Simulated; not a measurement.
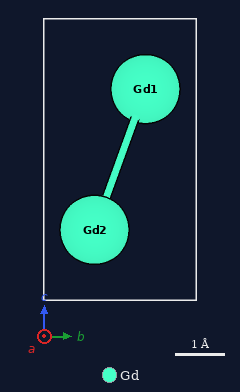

Crystalline Gd (built on the hcp type), before the relaxation. The picture is a ball-and-stick view of the cell of the calculation, seen along the a axis.

The calculation used an electronic-structure code, DFT r2SCAN, scalar-relativistic, plane waves, PAW.

Input
```yaml
crystal:
  lattice:
    - [3.6473978319, 0.0, 0.0]
    - [-1.823698916, 3.1587391802, 0.0]
    - [0.0, 0.0, 5.8181512119]
  atoms:
    - { symbol: Gd, position: [0.3333333333, 0.6666666667, 0.75], spin: 7.0 }
    - { symbol: Gd, position: [0.6666666667, 0.3333333333, 0.25], spin: 7.0 }
basis:
  ecutwfc: 600
  ecutrho_ratio: 5
kpoints:
  mp_grid: { grid: [14, 14, 8] }
hamiltonian:
  xc: r2scan
scf:
  occupations: { method: gaussian, width: 0.05 }
output:
  forces: true
  stress: true
  eigenvalues: true
  populations: true
magnetization:
  spin_polarized: true
relax:
  f_tol: 0.02
  max_steps: 40
  cell: { stress_tol: 0.2, fix: [volume] }
```

Q: Predict the outcome.

A: The energy falls by 1.7 meV per atom in 1 accepted move (2 points after the start). All forces vanish by symmetry, so only the cell relaxes. The pressure goes from 0.41 to 0.44 GPa. The SCF was repeated once at an unchanged geometry on a basis and grid sized afresh for the cell, which shifted the energy by less than 0.05 meV per atom at most. The atoms keep their places relative to the cell (all moves are under 0.005 Å). The drawn cell changes at constant volume: a = b 3.647 → 3.628 Å (−0.5 %), c 5.818 → 5.880 Å (+1.1 %). Some distances before and after: Gd1–Gd1 3.647 → 3.628 Å, Gd1–Gd2 3.591 → 3.610 Å. The space group stays P6_3/mmc (No. 194). The run took roughly 4 core-minutes on a shared host.

Step by step:

```
step  E − E(0), meV/atom  pressure, GPa                      note
   0                0.00           0.41                          
   1               -1.67           0.44                          
   2               -1.68           0.44  same geometry, new basis
```

The structure at the end:

```xyz
2
Lattice="3.6281 0.0000 0.0000 -1.8141 3.1421 0.0000 0.0000 0.0000 5.8801" Properties=species:S:1:pos:R:3 pbc="T T T"
Gd    0.0000    2.0947    4.4101
Gd    1.8141    1.0474    1.4700
```

The end point in the same view:

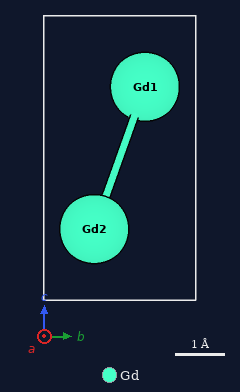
